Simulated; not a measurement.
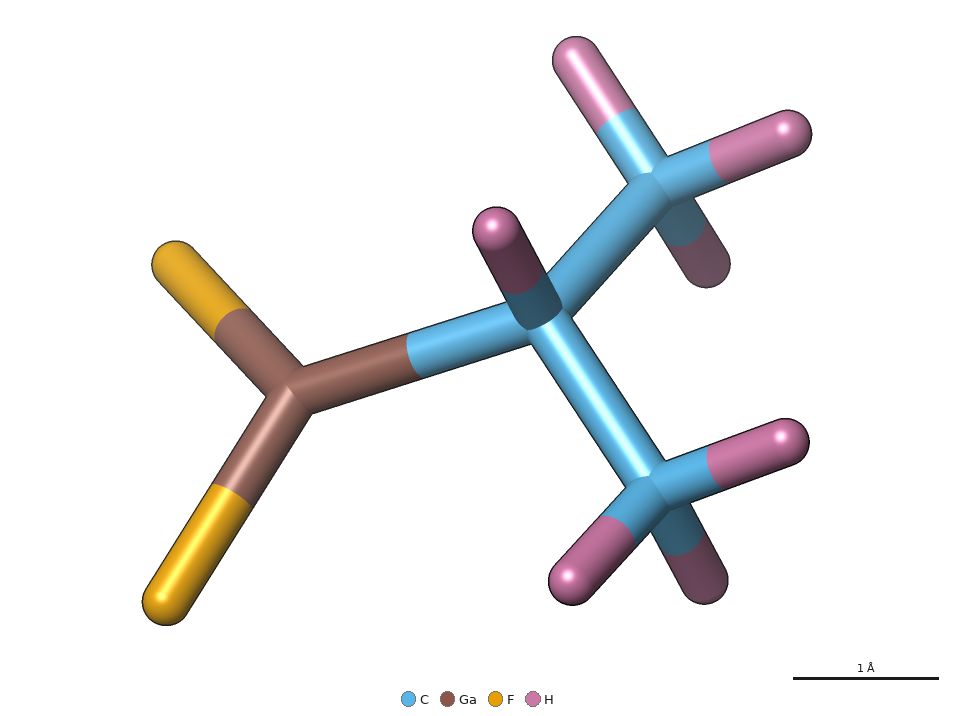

The picture shows the input geometry.

Input:

```yaml
crystal:
  periodic: [false, false, false]
  atoms:
    - {symbol: C, position_ang: [-0.722476, -0.259995, 1.270051]}
    - {symbol: C, position_ang: [0.308873, 0.168062, 0.231931]}
    - {symbol: C, position_ang: [0.986053, -1.016841, -0.447053]}
    - {symbol: Ga, position_ang: [-0.465465, 1.404461, -1.080645]}
    - {symbol: F, position_ang: [0.077803, 1.573795, -2.736834]}
    - {symbol: F, position_ang: [-1.789284, 2.503655, -0.754639]}
    - {symbol: H, position_ang: [-0.245285, -0.872924, 2.042091]}
    - {symbol: H, position_ang: [-1.516324, -0.864760, 0.823566]}
    - {symbol: H, position_ang: [-1.194419, 0.591978, 1.763221]}
    - {symbol: H, position_ang: [1.077307, 0.770820, 0.732000]}
    - {symbol: H, position_ang: [0.262428, -1.651132, -0.965899]}
    - {symbol: H, position_ang: [1.486278, -1.641783, 0.300395]}
    - {symbol: H, position_ang: [1.734512, -0.705356, -1.178174]}
basis:
  gaussian: {orbitals: "6-31G*"}
hamiltonian: {xc: {name: BLYP}, dispersion: d3bj}
md: {timestep: 2 fs, n_steps: 50, ensemble: nvt_langevin, temperature: 1500, initial_velocities: maxwell_boltzmann, friction: 0.01, seed: 224}
```

Command:

```sh
dft run in.yaml --threads 4 --pin off --events-out ev --progress --plain --max-ram 11315MiB
```

Output (its end):

```
mean field -61029.30299486 eV, -2242.7855179137 hartree, gradient 2.1e-5 eV, S^2 0.000000; 1 other end points of the search recorded, 0 dependent functions left out
the calculation of the forces begins
reference -61029.30338578 eV, -2242.7855322798 hartree; 37, 37 occupied and 87, 87 virtual orbitals, 1457 factors
md step    50: t =   100.00 fs  T =   943.8 K  F+E_penalty+E_count = -61029.85121187 eV  E_kin = 1.586011 eV  (53 SCF iters, 5 dispersion substeps)
Total energy: -61029.85160279 eV, -2242.8056788834 hartree
Atom 0 at    -0.418251    -0.088856     0.858121 Å, force     2.189202     0.232009     5.085228 eV/Å
Atom 1 at     0.787730     0.489433     0.269645 Å, force     2.352600     1.456926    -1.904271 eV/Å
Atom 2 at     1.682616    -0.606826    -0.607611 Å, force    -1.872018     1.780825    -0.044806 eV/Å
Atom 3 at    -0.472583     1.518992    -1.209511 Å, force     0.898459     0.446107     1.521065 eV/Å
Atom 4 at    -0.102361     1.611675    -2.886810 Å, force     0.657287    -0.111457    -1.773351 eV/Å
Atom 5 at    -2.153760     2.130357    -1.197135 Å, force     0.042461    -0.157896     0.525047 eV/Å
Atom 6 at     0.054336    -0.670542     1.784253 Å, force    -1.932620     0.544393    -1.065048 eV/Å
Atom 7 at    -0.844786    -0.705232     0.193717 Å, force    -1.967210    -3.105596    -2.413360 eV/Å
Atom 8 at    -1.157218     0.678325     1.083133 Å, force    -0.252106    -0.005316     1.025801 eV/Å
Atom 9 at     1.395205     1.096031     1.075766 Å, force    -0.915905    -0.619405    -1.863244 eV/Å
Atom 10 at     1.763998    -0.216340    -1.620977 Å, force     0.144304     0.447793    -0.464303 eV/Å
Atom 11 at     0.963904    -1.448532    -0.786475 Å, force     1.117662    -0.296687     0.672333 eV/Å
Atom 12 at     2.741453    -0.744794    -0.333291 Å, force    -0.462118    -0.611695     0.698908 eV/Å
Dipole moment:     0.481920    -0.420617     0.612455 e Å
```

The calculation finished and met its thresholds.

Timing: the run behind this (13 atoms in its input) needed 85 s on 4 threads of Arm Neoverse V1. The host was shared, so the time is rough. The program was a development build.
